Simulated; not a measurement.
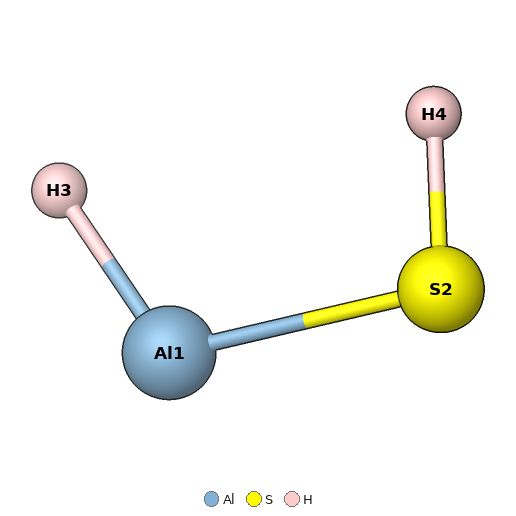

Atoms carry their numbers in the input. State: neutral, doublet. Computed geometry: PBE-D4/def2-SVP optimisation. No frequency run is at hand to confirm it as a minimum.

### Describe the coordination of atom 1.

Al1 has 2 neighbours (S2 at 2.22, H3 at 1.62 Å); the arrangement is bent.

### Describe the coordination of atom 2.

S2 has 2 neighbours (Al1 at 2.22, H4 at 1.37 Å); the arrangement is bent.

Cost: the run behind this (4 atoms in its input) needed 15 s of wall time on 2 threads (processor not recorded). The program was a development build.
